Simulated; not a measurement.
**BH7N2Si: density, localisation and related maps**

Input

```
crystal:
  periodic: [false, false, false]
  atoms:
    - {symbol: N, position_ang: [-0.533645, 1.758052, 1.082996]}
    - {symbol: B, position_ang: [0.015826, 1.132202, -0.026964]}
    - {symbol: Si, position_ang: [0.561278, -0.812458, 0.064211]}
    - {symbol: N, position_ang: [-0.097520, -1.864376, -1.150709]}
    - {symbol: H, position_ang: [-0.816927, 2.724803, 1.094844]}
    - {symbol: H, position_ang: [-0.679603, 1.290267, 1.963212]}
    - {symbol: H, position_ang: [0.136362, 1.793836, -1.023225]}
    - {symbol: H, position_ang: [2.043566, -0.936909, -0.062741]}
    - {symbol: H, position_ang: [0.174558, -1.363342, 1.403248]}
    - {symbol: H, position_ang: [-1.097680, -1.895231, -1.275080]}
    - {symbol: H, position_ang: [0.359284, -1.883745, -2.049291]}
basis:
  gaussian: {orbitals: def2-TZVPP}
hamiltonian: {xc: pbe0, dispersion: d4}
output: {orbitals: {seedname: orbitals}}
```

Command:

```sh
dft run in.yaml --threads 2 --pin off --events-out ev --progress --plain --max-ram 4352MiB
```

Geometry: PBE0-D4/def2-TZVP.

Theory: RKS PBE0-D4/def2-TZVPP.

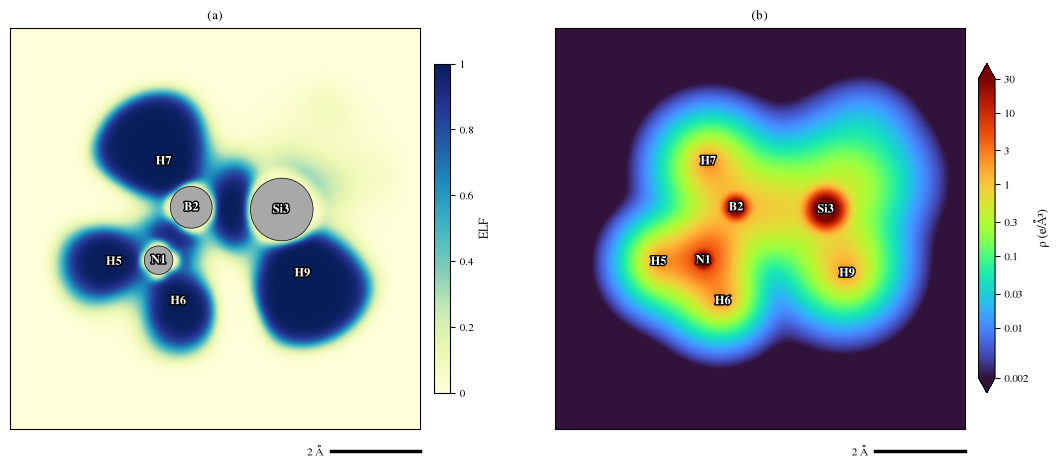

Figure 1. (a) ELF; (b) total electron density on the plane of atoms Si3, B2 and H7. Grey discs cover the atomic cores in the ELF map.

Question: Read the bonding off the picture.

Answer: The plane passes through N, B, Si and H nuclei. B–N (1.39 Å): ρ is about 2 e/Å³ halfway; the ELF peaks at about 0.90 between the atoms: a polar covalent bond. Si–B (2.02 Å): ρ is about 0.82 e/Å³ halfway; the ELF peaks at about 1 between the atoms: a covalent bond. N–H (1.01 Å): the density is about 3 e/Å³ at the midpoint; the ELF climbs to about 1 towards the hydrogen, as it does in any bond to H; an ordinary covalent bond to hydrogen. B–H (1.20 Å): the density is about 1.2 e/Å³ at the midpoint; the ELF climbs to about 1 towards the hydrogen (a covalent bond by its length). Si–H (1.50 Å): ρ is about 0.78 e/Å³ halfway; the ELF climbs to about 1 towards the hydrogen.

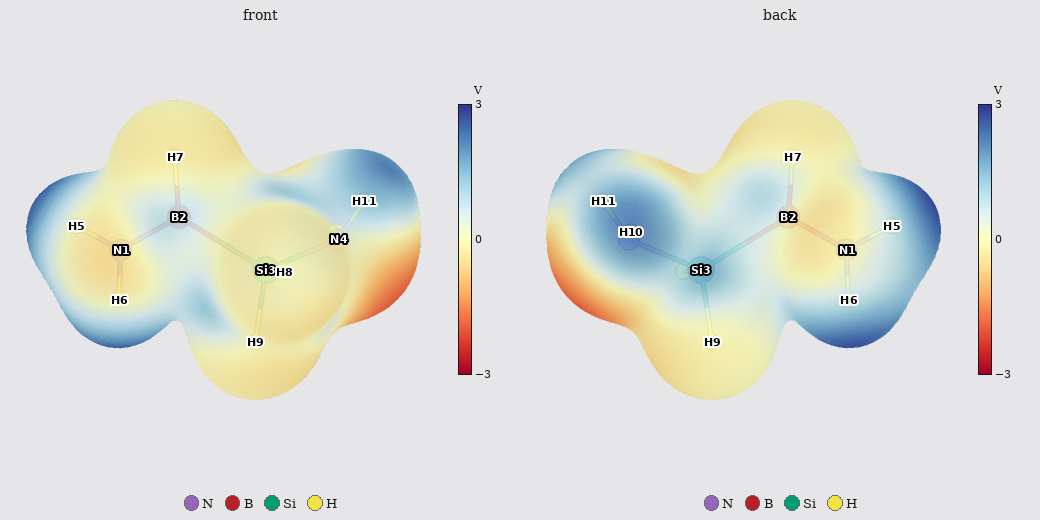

Figure 2. The molecular electrostatic potential painted on the density surface at 0.004 e/bohr³, seen from the front and from behind; red is negative and blue positive.

Question: Which sites attract a positive test charge, and which a negative one?

Answer: A positive charge is drawn to the negative regions and a negative charge to the positive ones. The most negative region (about −1.9 V) lies over N4, the most positive (about +2.7 V) over H5 and H6. N4 is a likely acceptor of a hydrogen bond.

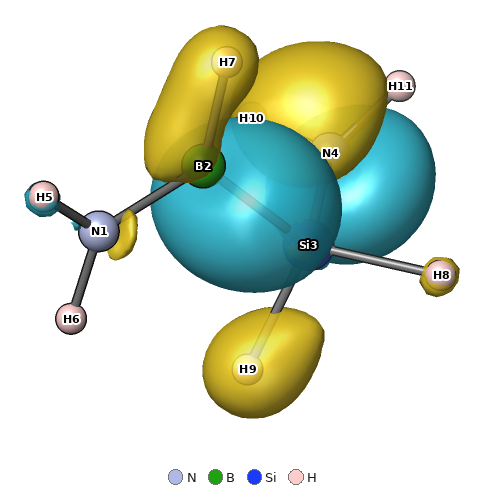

Figure 3. One frontier orbital at ±0.15 Å⁻³ᐟ² (yellow and cyan are the two phases), seen at an oblique angle.

Question: Which orbital is it: HOMO or LUMO?

Answer: The HOMO, at −6.63 eV. By Hirshfeld shares it lies mainly on N4 (about 40 %), Si3 (about 20 %) and B2 (about 20 %).

The PBE0-D4/def2-TZVPP single point behind this (11 atoms in its input) took 2.9 s of wall time on 2 threads of Arm Neoverse V2. The host was shared, and the program was a development build.
